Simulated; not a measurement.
| atom | x (Å) | y (Å) | z (Å) |
| --- | --- | --- | --- |
| Ge | 0.6283 | 0.1960 | -0.2517 |
| O | -0.3888 | 0.0846 | 2.3057 |
| H | -1.2189 | 0.4166 | 1.9041 |
| Cl | 1.4386 | 0.2470 | -2.2826 |
| Cl | -1.2354 | 1.3594 | -0.3864 |
| H | 0.2982 | -1.2763 | 0.0353 |
| H | 1.6548 | 0.9585 | 0.6066 |
| H | -0.0459 | 0.8773 | 2.7610 |

All numbers below come from an electronic-structure code, RKS PBE-D4/def2-SVP.

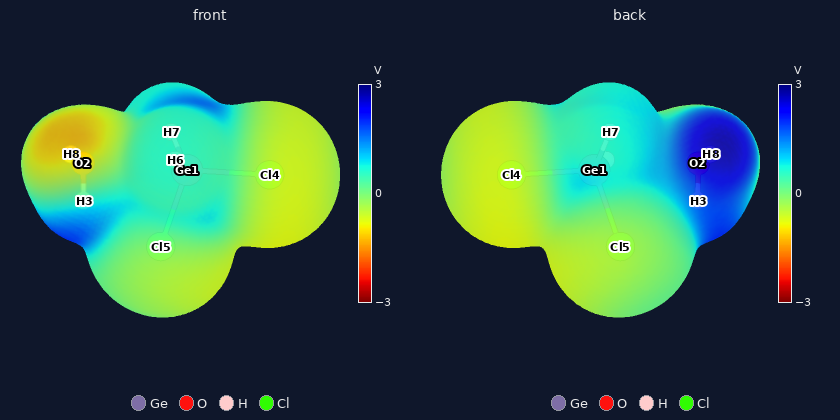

Cl$_{2}$GeH$_{2}$···H$_{2}$O. The electrostatic potential painted on the density surface at 0.002 e/bohr³, seen from the front and from behind; red is negative and blue positive.

Where is the surface potential most negative and most positive?

The most negative region (about −1.1 V) lies over O2, the most positive (about +2.6 V) over H8. O2 is a likely acceptor of a hydrogen bond.

The PBE-D4/def2-SVP relaxation behind this (8 atoms in its input) took 32 s (wall time) on 2 threads of Arm Neoverse V1, with a peak memory of 0.15 GiB. The host was shared, so the time is rough. The program was a development build.
